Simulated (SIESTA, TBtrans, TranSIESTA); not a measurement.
# Green-function transport: 5 layers of Pd in Nb(110), on the host's in-plane sites

Aim: how much does the transmission of 5 layers of Pd in Nb(110), on the host's in-plane sites hang on the level of theory, and what does each level cost? The current runs along the third cell vector; the first and last atoms are layers of the leads.

Main program and level: SIESTA 5.4.2, TranSIESTA 5.4.2 and TBtrans 5.4.2; PBE, numerical atomic orbitals (DZP), PseudoDojo norm-conserving files converted to PSML; other levels are named step by step, in the first sound run; inputs show where later runs differ.

In doubt: a PseudoDojo file used here is known to give poor structures and forces (step 3), which bears on pressures, cells, forces and phonons.

## (1) The structure

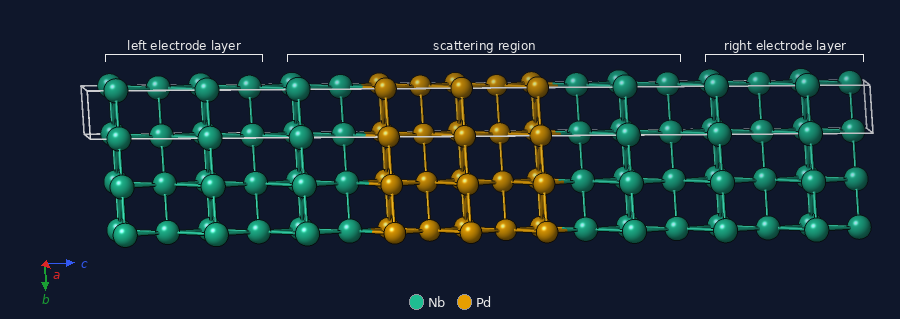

Start, viewed from the side, with the c axis across the page; niobium teal, palladium orange. 1×3×1 cells are drawn. Some periodic images of atoms are drawn too.

The cell holds 18 atoms: 13 Nb and 5 Pd. Cell: a = 3.320 Å, b = 2.875 Å, c = 40.328 Å, α = 90.0°, β = 90.0°, γ = 54.7°. Regions: left electrode layer, 4 atoms (4 Nb); scattering region, 10 atoms (5 Nb and 5 Pd); right electrode layer, 4 atoms (4 Nb). The structure's axis is c.

As a file:

```cif
data_structure
_symmetry_space_group_name_H-M 'P 1'
_symmetry_Int_Tables_number 1
_cell_length_a 3.3200
_cell_length_b 2.8752
_cell_length_c 40.3280
_cell_angle_alpha 90.000
_cell_angle_beta 90.000
_cell_angle_gamma 54.736
_cell_volume 314.32
loop_
_atom_site_label
_atom_site_type_symbol
_atom_site_fract_x
_atom_site_fract_y
_atom_site_fract_z
_atom_site_occupancy
Nb1 Nb 0.00000 0.00000 0.02911 1
Nb2 Nb 0.50000 0.00000 0.08732 1
Nb3 Nb 0.00000 0.00000 0.14553 1
Nb4 Nb 0.50000 0.00000 0.20374 1
Nb5 Nb 0.00000 0.00000 0.26196 1
Nb6 Nb 0.50000 0.00000 0.32017 1
Pd7 Pd 0.00000 0.00000 0.37360 1
Pd8 Pd 0.50000 0.00000 0.42225 1
Pd9 Pd 0.00000 0.00000 0.47089 1
Pd10 Pd 0.50000 0.00000 0.51954 1
Pd11 Pd 0.00000 0.00000 0.56819 1
Nb12 Nb 0.50000 0.00000 0.62162 1
Nb13 Nb 0.00000 0.00000 0.67983 1
Nb14 Nb 0.50000 0.00000 0.73804 1
Nb15 Nb 0.00000 0.00000 0.79626 1
Nb16 Nb 0.50000 0.00000 0.85447 1
Nb17 Nb 0.00000 0.00000 0.91268 1
Nb18 Nb 0.50000 0.00000 0.97089 1
```

## (2) Bulk run of the lead

First the electrode alone: a periodic run of one principal layer, saved for the self-energies. Its Fermi level is the reference for all that follows.

The input, ELEC.fdf:

```
SystemLabel ELEC
NumberOfAtoms 4
NumberOfSpecies 2
%block ChemicalSpeciesLabel
  1 41 Nb
  2 46 Pd
%endblock ChemicalSpeciesLabel
LatticeConstant 1.0 Ang
%block LatticeVectors
  3.320000 0.000000 0.000000
  1.660000 2.347595 0.000000
  0.000000 0.000000 9.390378
%endblock LatticeVectors
AtomicCoordinatesFormat Ang
%block AtomicCoordinatesAndAtomicSpecies
  0.000000 0.000000 1.173797 1
  1.660000 0.000000 3.521392 1
  0.000000 0.000000 5.868986 1
  1.660000 0.000000 8.216581 1
%endblock AtomicCoordinatesAndAtomicSpecies
XC.Functional GGA
XC.Authors PBE
PAO.BasisSize DZP
PAO.EnergyShift 0.01 Ry
PAO.SplitNorm 0.15
Mesh.Cutoff 300 Ry
ElectronicTemperature 300 K
Spin non-polarized
MaxSCFIterations 200
SCF.MustConverge true
SCF.DM.Tolerance 0.0001
SCF.H.Tolerance 0.001 eV
SCF.Mixer.Method Pulay
SCF.Mixer.Weight 0.05
SCF.Mixer.History 10
WriteMullikenPop 1
%block kgrid.MonkhorstPack
  8 0 0 0.0
  0 10 0 0.0
  0 0 10 0.0
%endblock kgrid.MonkhorstPack
Diag.ParallelOverK true
TS.HS.Save true
TS.DE.Save true
```

Command:

```bash
$ OMP_NUM_THREADS=1 mpirun -n 4 siesta ELEC.fdf > dzp.lead.out
```

Output:

```text
[set-up: chosen lines alone; mixer, timer, moment and ruler lines and repeats of a warning are left out throughout]
                           *  WELCOME TO SIESTA  *
reinit: Reading from file ELEC.fdf
reinit: System Label: ELEC
Semicore shell(s) with  8 electrons included in the valence for Nb
Semicore shell(s) with  8 electrons included in the valence for Pd
%block PAO.Basis                 # Define Basis set
# WARNING: This information might be incomplete!
Nb                    5                    # Species label, number of l-shells
 n=4   0   1                         # n, l, Nzeta
   3.051
   1.000
 n=5   0   2                         # n, l, Nzeta
   7.969      5.996
   1.000      1.000
 n=4   1   1                         # n, l, Nzeta
   3.497
   1.000
 n=5   1   1                         # n, l, Nzeta
   7.969
   1.000
 n=4   2   2                         # n, l, Nzeta
   6.142      4.248
   1.000      1.000
Pd                    5                    # Species label, number of l-shells
 n=4   0   1                         # n, l, Nzeta
   2.568
   1.000
 n=5   0   2                         # n, l, Nzeta
   7.504      5.540
   1.000      1.000
 n=4   1   1                         # n, l, Nzeta
   2.914
   1.000
 n=5   1   1                         # n, l, Nzeta
   7.504
   1.000
 n=4   2   2                         # n, l, Nzeta
   4.908      3.224
   1.000      1.000
%endblock PAO.Basis
siesta: System type = bulk
initatomlists: Number of atoms, orbitals, and projectors:      4    76    72
redata: Spin configuration                          = none
redata: Mesh Cutoff                                 =   300.0000 Ry
redata: Max. number of SCF Iter                     =      200
Total number of electrons:    52.000000
siesta: k-grid: Number of k-points = 449
Attempting to read DM from file... Failed...
InitMesh: MESH = 30 x 30 x 100 = 90000
InitMesh: Mesh cutoff (required, used) =   300.000   313.427 Ry
[...]
iscf     Eharris(eV)        E_KS(eV)     FreeEng(eV)     dDmax    Ef(eV) dHmax(eV)
   scf:    1    -6753.920077    -6773.029737    -6773.043103  0.526296 -3.122296  5.699149
   scf:    2    -6774.148938    -6773.594196    -6773.607614  0.037945 -3.204761  5.233260
   scf:    3    -6778.332229    -6776.605354    -6776.622401  0.339897 -4.171601  0.076403
   scf:    4    -6776.608374    -6776.607713    -6776.624326  0.010457 -4.145612  0.102343
   scf:    5    -6776.607936    -6776.607948    -6776.624714  0.003832 -4.204923  0.018670
   scf:    6    -6776.608037    -6776.607994    -6776.624739  0.000463 -4.203969  0.011542
   scf:    7    -6776.608112    -6776.608056    -6776.624758  0.000557 -4.199748  0.000582
mix: Pulay -- inversion failed, > SVD [rank/size] 4 / 6
   scf:    8    -6776.608057    -6776.608057    -6776.624758  0.000004 -4.199766  0.000573
SCF Convergence by DM+H criterion
max |DM_out - DM_in|         :     0.0000036817
max |H_out - H_in|      (eV) :     0.0005731432
SCF cycle converged after 8 iterations
[...]
siesta: E_KS(eV) =            -6776.6081
[...]
Max    0.000004    constrained
[...]
siesta: Final energy (eV):
siesta:  Band Struct. =   -1416.972876
siesta:       Kinetic =    1966.733172
siesta:       Hartree =     814.120893
siesta:         Edftu =       0.000000
siesta:       Eso     =       0.000000
siesta:    Ext. field =       0.000000
siesta:         Exch. =   -1319.419851
siesta:         Corr. =     -99.458149
siesta:     Bulk bias =       0.000000
siesta:   Exch.-corr. =   -1418.878001
siesta:  Ion-electron =   -3939.891244
siesta:       Ion-ion =   -4198.692877
siesta:       Ekinion =       0.000000
siesta: D3 dispersion =       0.000000
siesta:         Total =   -6776.608057
siesta:         Fermi =      -4.199766
[...]
WARNING: BASIS_ENTHALPY and BASIS_HARRIS_ENTHALPY files are deprecated. They will be removed in future releases.
[...]
Mulliken Atomic Populations:
Atom #   charge [q] valence [e]  Species
     1     0.000000   13.000000  Nb
     2     0.000000   13.000000  Nb
     3    -0.000000   13.000000  Nb
     4    -0.000000   13.000000  Nb
--------------------
 Total     0.000000
[...]
Job completed
Job completed
```

The job ended after 11 s (4 MPI ranks of AMD EPYC 9R14 (Zen 4), shared host; peak memory 0.79 GiB).

This step gave:

* free energy: -6776.6248 eV
* Fermi energy: -4.200 eV
* orbitals: 76
* largest coupling past the next principal layer: 0 eV

SIESTA lists orbital radii in bohr. The longest on the lead's atoms, 7.97 bohr, is 4.22 Å, so two such orbitals overlap up to 8.43 Å; the nearest atoms of layers two apart are 11.85 Å apart. The projectors of the pseudopotentials let the Hamiltonian reach a little farther than the overlap.

The open system couples each principal layer to its neighbours alone. The stored Hamiltonian has no element past the next layer.

## (3) Self-consistent junction, 0 V, case PBE, DZP

This step: PBE, numerical atomic orbitals (DZP), PseudoDojo norm-conserving files converted to PSML; open system by non-equilibrium Green functions (TranSIESTA 5.4.2).

Now the junction itself. A periodic cycle gives a start, then the density is found from Green functions with open boundaries, summed on a complex contour that starts below the deepest valence shell.

The input, DEV.fdf:

```
SystemLabel DEV
NumberOfAtoms 18
NumberOfSpecies 2
%block ChemicalSpeciesLabel
  1 41 Nb
  2 46 Pd
%endblock ChemicalSpeciesLabel
LatticeConstant 1.0 Ang
%block LatticeVectors
  3.320000 0.000000 0.000000
  1.660000 2.347595 0.000000
  0.000000 0.000000 40.328017
%endblock LatticeVectors
AtomicCoordinatesFormat Ang
%block AtomicCoordinatesAndAtomicSpecies
  0.000000 0.000000 1.173797 1
  1.660000 0.000000 3.521392 1
  0.000000 0.000000 5.868986 1
  1.660000 0.000000 8.216581 1
  0.000000 0.000000 10.564175 1
  1.660000 0.000000 12.911770 1
  0.000000 0.000000 15.066496 2
  1.660000 0.000000 17.028354 2
  0.000000 0.000000 18.990211 2
  1.660000 0.000000 20.952069 2
  0.000000 0.000000 22.913927 2
  1.660000 0.000000 25.068653 1
  0.000000 0.000000 27.416247 1
  1.660000 0.000000 29.763842 1
  0.000000 0.000000 32.111436 1
  1.660000 0.000000 34.459031 1
  0.000000 0.000000 36.806625 1
  1.660000 0.000000 39.154220 1
%endblock AtomicCoordinatesAndAtomicSpecies
XC.Functional GGA
XC.Authors PBE
PAO.BasisSize DZP
PAO.EnergyShift 0.01 Ry
PAO.SplitNorm 0.15
Mesh.Cutoff 300 Ry
ElectronicTemperature 300 K
Spin non-polarized
MaxSCFIterations 200
SCF.MustConverge true
SCF.DM.Tolerance 0.002
SCF.H.Tolerance 0.03 eV
TS.SCF.DM.Tolerance 0.0001
TS.SCF.H.Tolerance 2.205e-04 Ry
SCF.Mixer.Method Pulay
SCF.Mixer.Weight 0.05
SCF.Mixer.History 10
WriteMullikenPop 1
%block kgrid.MonkhorstPack
  8 0 0 0.0
  0 10 0 0.0
  0 0 2 0.0
%endblock kgrid.MonkhorstPack
%block TS.Elecs
  Left
  Right
%endblock TS.Elecs
%block TS.Elec.Left
  HS ELEC.TSHS
  DM-init bulk
  chemical-potential Left
  semi-inf-direction -A3
  electrode-position 1
  bulk true
  Eta 0.0001 eV
  Out-of-core true
  tbt.Out-of-core false
%endblock TS.Elec.Left
%block TS.Elec.Right
  HS ELEC.TSHS
  DM-init bulk
  chemical-potential Right
  semi-inf-direction +A3
  electrode-position end -1
  bulk true
  Eta 0.0001 eV
  Out-of-core true
  tbt.Out-of-core false
%endblock TS.Elec.Right
%block TS.ChemPots
  Left
  Right
%endblock TS.ChemPots
%block TS.ChemPot.Left
  mu V/2
  contour.eq
    begin
      C-Left
      T-Left
    end
%endblock TS.ChemPot.Left
%block TS.Contour.C-Left
  part circle
  from -110.0 eV + V/2 to -10 kT + V/2
  points 40
  method g-legendre
%endblock TS.Contour.C-Left
%block TS.Contour.T-Left
  part tail
  from prev to inf
  points 10
  method g-fermi
%endblock TS.Contour.T-Left
%block TS.ChemPot.Right
  mu -V/2
  contour.eq
    begin
      C-Right
      T-Right
    end
%endblock TS.ChemPot.Right
%block TS.Contour.C-Right
  part circle
  from -110.0 eV - V/2 to -10 kT - V/2
  points 40
  method g-legendre
%endblock TS.Contour.C-Right
%block TS.Contour.T-Right
  part tail
  from prev to inf
  points 10
  method g-fermi
%endblock TS.Contour.T-Right
TS.Elecs.Neglect.Principal true
TS.Contours.Eq.Pole 2.5 eV
%block TS.Contours.nEq
  neq
%endblock TS.Contours.nEq
%block TS.Contour.nEq.neq
  part line
  from -|V|/2 - 5 kT to |V|/2 + 5 kT
  delta 0.02 eV
  method mid-rule
%endblock TS.Contour.nEq.neq
Diag.ParallelOverK true
SaveElectrostaticPotential true
DM.UseSaveDM true
SolutionMethod transiesta
TS.Voltage 0 eV
TS.SCF.dQ.Converge false
TS.Contours.nEq.Eta 0.005 eV
```

Command:

```bash
$ OMP_NUM_THREADS=1 mpirun -n 4 siesta DEV.fdf > dzp.scf0.out
```

Output:

```text
[set-up: chosen lines alone; mixer, timer, moment and ruler lines and repeats of a warning are left out throughout]
                           *  WELCOME TO SIESTA  *
reinit: Reading from file DEV.fdf
reinit: System Label: DEV
Semicore shell(s) with  8 electrons included in the valence for Nb
Semicore shell(s) with  8 electrons included in the valence for Pd
# WARNING: This information might be incomplete!
siesta: System type = bulk
initatomlists: Number of atoms, orbitals, and projectors:     18   342   324
redata: Spin configuration                          = none
redata: Mesh Cutoff                                 =   300.0000 Ry
redata: Max. number of SCF Iter                     =      200
Total number of electrons:   259.000000
siesta: k-grid: Number of k-points = 93
Electrode: Left has very few k-points in the semi-infinite direction, at least 20 is recommended.
ts: Voltage                                         =    0.0000 Volts
ts: Electronic temperature                          =  300.000000 K
ts: Solution method                                 =    BTD
ts:           >> Electrodes <<
ts: >> Left
ts:   Semi-infinite direction for electrode         = negative wrt. E3
ts:   Chemical shift                                =    0.000000 eV
ts:   Electronic temperature                        =  300.000000 K
ts:   Bulk H, S in electrode region                 =    T
ts: >> Right
ts:   Semi-infinite direction for electrode         = positive wrt. E3
ts:   Chemical shift                                =    0.000000 eV
ts:   Electronic temperature                        =  300.000000 K
ts:   Bulk H, S in electrode region                 =    T
ts:            >> Residual contour <<
ts:    Number of poles                              =   16
ts:          >> Equilibrium contour <<
 Left principal cell is perfect!
 Right principal cell is perfect!
Attempting to read DM, EDM from TSDE file... Failed...
Attempting to read DM from file... Failed...
transiesta: Initialization run using siesta
InitMesh: MESH = 30 x 30 x 432 = 388800
InitMesh: Mesh cutoff (required, used) =   300.000   317.143 Ry
[...]
iscf     Eharris(eV)        E_KS(eV)     FreeEng(eV)     dDmax    Ef(eV) dHmax(eV)
   scf:    1   -39163.693953   -40045.102930   -40045.149075  0.526710 -3.262668360.933804
   scf:    2   433735.252108   112820.476484   112820.448368  3.344056  5.293147**********
   scf:    3   -60280.343450   -39231.940951   -39231.982776  3.367346 -3.362785584.195719
   scf:    4   -38832.571335   -40223.559877   -40223.608076  0.714434 -3.334787266.995304
   scf:    5   -40463.143582   -40366.594486   -40366.644155  0.089367 -3.385874144.028355
   scf:    6   -40319.458558   -40427.119738   -40427.172238  0.309422 -3.630104 75.498241
   scf:    7   -40303.758281   -40376.111386   -40376.161707  0.053436 -3.688155156.953656
   scf:    8   -40308.844277   -40346.063700   -40346.113899  0.028105 -3.734832189.706208
   scf:    9   -40266.314805   -40422.084388   -40422.136217  0.236320 -4.018714 91.845756
   scf:   10   -40435.977618   -40429.712484   -40429.763919  0.058510 -4.298498 77.089414
   scf:   11   -40412.810119   -40445.393027   -40445.445183  0.153896 -4.465727 49.874655
   scf:   12   -40444.443240   -40448.021637   -40448.083930  0.117145 -5.204008 18.092052
[... 59 further cycles ...]
ts-scf:   44   -46049.296404   -46049.301677   -46049.301677  0.000082 -5.270842  0.007926
ts-q:         D        E1        C1        E2        C2         dQ
ts-q:   154.020    51.019     0.985    51.019     0.976 -0.638E-03
ts-scf:   45   -46049.318773   -46049.310195   -46049.310195  0.000178 -5.270842  0.006965
ts-q:   154.020    51.019     0.985    51.019     0.976 -0.575E-03
ts-scf:   46   -46049.312935   -46049.311539   -46049.311539  0.000044 -5.270842  0.007791
ts-q:   154.020    51.019     0.985    51.019     0.976 -0.640E-03
ts-scf:   47   -46049.311831   -46049.311712   -46049.311712  0.000048 -5.270842  0.007908
ts-q:   154.020    51.019     0.985    51.019     0.976 -0.684E-03
ts-scf:   48   -46049.313449   -46049.312598   -46049.312598  0.000100 -5.270842  0.007670
ts-q:   154.020    51.019     0.985    51.019     0.976 -0.707E-03
ts-scf:   49   -46049.312675   -46049.312646   -46049.312646  0.000037 -5.270842  0.005318
ts-q:   154.020    51.019     0.985    51.019     0.976 -0.717E-03
ts-scf:   50   -46049.310063   -46049.311358   -46049.311358  0.000062 -5.270842  0.010178
ts-q:   154.020    51.019     0.985    51.019     0.976 -0.739E-03
ts-scf:   51   -46049.310666   -46049.311021   -46049.311021  0.000019 -5.270842  0.010216
ts-q:   154.020    51.019     0.985    51.019     0.976 -0.701E-03
ts-scf:   52   -46049.316059   -46049.313525   -46049.313525  0.000078 -5.270842  0.004220
ts-q:   154.020    51.019     0.985    51.019     0.976 -0.688E-03
ts-scf:   53   -46049.310259   -46049.311887   -46049.311887  0.000100 -5.270842  0.009575
ts-q:   154.020    51.019     0.985    51.019     0.976 -0.618E-03
ts-scf:   54   -46049.321939   -46049.316885   -46049.316885  0.000128 -5.270842  0.004701
ts-q:   154.020    51.019     0.985    51.019     0.976 -0.659E-03
ts-scf:   55   -46049.317901   -46049.317409   -46049.317409  0.000091 -5.270842  0.002380
SCF Convergence by DM+H criterion
max |DM_out - DM_in|         :     0.0000914365
max |H_out - H_in|      (eV) :     0.0023795252
     Q(TS) - Q(dev)          :    -0.0006592425
SCF cycle converged after 55 iterations
[...]
siesta: E_KS(eV) =           -40453.2037
[...]
Max    1.379999    constrained
[...]
Max    1.379999    constrained
[...]
transiesta: Charge distribution, target =    259.00000
Total charge                  [Q]  :    258.99934
Device                        [D]  :    154.01973
Left                          [E1] :    51.01906
Left                 / device [C1] :     0.98483
Right                         [E2] :    51.01906
Right                / device [C2] :     0.97572
Other                         [O]  :      0.98094
Excess charge                [dQ]  : -6.59243E-04
[...]
siesta: Final energy (eV):
siesta:  Band Struct. =   -7737.998802
siesta:       Kinetic =   12566.027721
siesta:       Hartree =   34609.712651
siesta:         Edftu =       0.000000
siesta:       Eso     =       0.000000
siesta:    Ext. field =       0.000000
siesta:         Exch. =   -7002.202620
siesta:         Corr. =    -486.396505
siesta:     Bulk bias =       0.000000
siesta:   Exch.-corr. =   -7488.599125
siesta:  Ion-electron =  -83659.875381
siesta:       Ion-ion =    3519.530478
siesta:       Ekinion =       0.000000
siesta: D3 dispersion =       0.000000
siesta:         Total =  -40453.203656
ts:         E-dN  =       0.000000
ts:     Band Stru =   -4810.694086
ts:       Kinetic =    8642.545760
ts:      Ion-elec =  -85332.507174
ts:         Total =  -46049.317409
siesta:         Fermi =      -5.270842
siesta: Atomic forces (eV/Ang):
siesta:      1    0.000000   -0.000000    0.002396
siesta:      2   -0.000000    0.000000   -0.000612
siesta:      3    0.000002    0.000002   -0.014281
siesta:      4   -0.000001   -0.000002   -0.149973
siesta:      5   -0.000001    0.000001   -0.002623
siesta:      6   -0.000000    0.000000   -0.192185
siesta:      7    0.000000   -0.000001   -1.379999
siesta:      8    0.000000    0.000000    0.336428
siesta:      9    0.000000    0.000000    0.000284
siesta:     10    0.000000    0.000000   -0.336599
siesta:     11    0.000000   -0.000001    1.379619
siesta:     12   -0.000000    0.000000    0.195439
siesta:     13    0.000000    0.000000   -0.102447
siesta:     14   -0.000002    0.000001   -0.014931
siesta:     15   -0.000001   -0.000001    0.303389
siesta:     16    0.000002    0.000000   -0.020668
siesta:     17    0.000000    0.000000    0.001245
siesta:     18    0.000000    0.000000   -0.001722
siesta: ----------------------------------------
siesta:    Tot   -0.000000   -0.000000    0.002759
[...]
WARNING: BASIS_ENTHALPY and BASIS_HARRIS_ENTHALPY files are deprecated. They will be removed in future releases.
[...]
Mulliken Atomic Populations:
Atom #   charge [q] valence [e]  Species
     1     0.000000   13.000000  Nb
     2     0.000000   13.000000  Nb
     3     0.000625   12.999375  Nb
     4    -0.002571   13.002571  Nb
     5     0.033347   12.966653  Nb
     6     0.037916   12.962084  Nb
     7    -0.029677   18.029677  Pd
     8    -0.041189   18.041189  Pd
     9     0.004288   17.995712  Pd
    10    -0.041416   18.041416  Pd
    11    -0.030120   18.030120  Pd
    12     0.038170   12.961830  Nb
    13     0.031133   12.968867  Nb
    14    -0.002457   13.002457  Nb
    15     0.002846   12.997154  Nb
    16    -0.000236   13.000236  Nb
    17     0.000000   13.000000  Nb
    18    -0.000000   13.000000  Nb
--------------------
 Total     0.000659
[...]
Job completed
Job completed
```

Wall time 6.5 min (4 MPI ranks); peak memory 1.2 GiB.

This step gave:

```yaml
orbitals: 342
excess_charge_of_the_open_region: -6.59e-4 e
```

The open region is not held to a fixed charge; it ends 6.6e-4 electron under neutrality, which is small. The largest force on an atom between the electrode layers and over 3 Å from them is 1.4 eV/Å, so this geometry lies well off its minimum at this level.

(Continued in part 2 of 3.)

[Logs are printed without paths, hosts, clocks, repeated set-up lines and the standing remarks that a program may print on its own settings, such as how far it seeks lower states.]

[Hosts, paths, dates, database ids (printed as entryN), source tags and the programs' standing remarks are cut or masked in the printed files.]

[The hand estimate by Mott's formula is printed only where it lies within 25 % of the full integral.]
